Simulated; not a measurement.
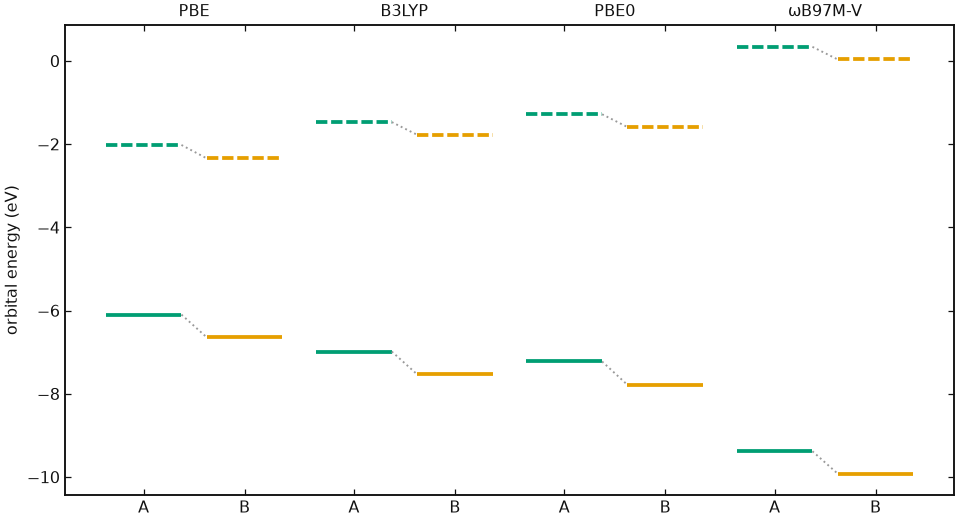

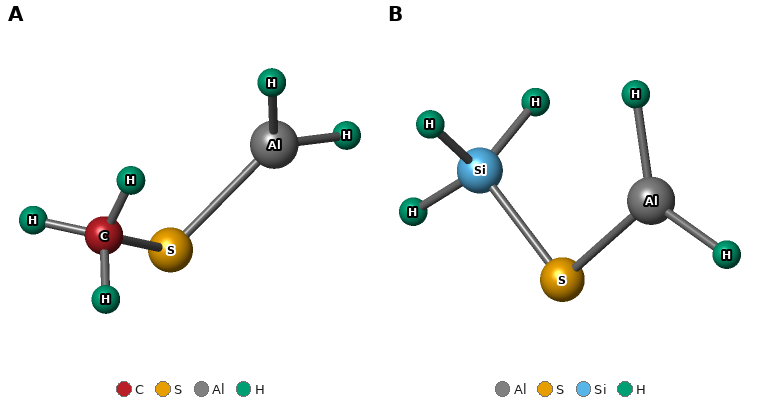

One change: A, CH₅AlS (SMILES C[S][AlH2]), becomes B, AlSiH₅S (SMILES [AlH2][S][SiH3]). CH₃ on S is replaced by SiH₃. HOMO (solid) and LUMO (dashed) computed in def2-TZVPP at PBE0-D4/def2-TZVP geometries, both minima by their frequencies, gas phase. Empty levels above zero depend strongly on the basis.

Q: What does the change do to HOMO and LUMO?

A: PBE: the HOMO falls by 0.55 eV, the LUMO falls by 0.32 eV, and the separation goes from 4.08 to 4.30 eV. B3LYP: the HOMO falls by 0.55 eV, the LUMO falls by 0.30 eV, and the separation goes from 5.51 to 5.76 eV. PBE0: the HOMO falls by 0.56 eV, the LUMO falls by 0.31 eV, and the separation goes from 5.94 to 6.19 eV. ωB97M-V: the HOMO falls by 0.54 eV, the LUMO falls by 0.30 eV, and the separation goes from 9.72 to 9.96 eV.

Q: Do the functionals agree on the effect?

A: They agree on the direction for both levels; the HOMO shift lies between −0.56 and −0.54 eV and the LUMO shift between −0.32 and −0.30 eV, while the separations themselves differ by up to 5.7 eV between functionals.
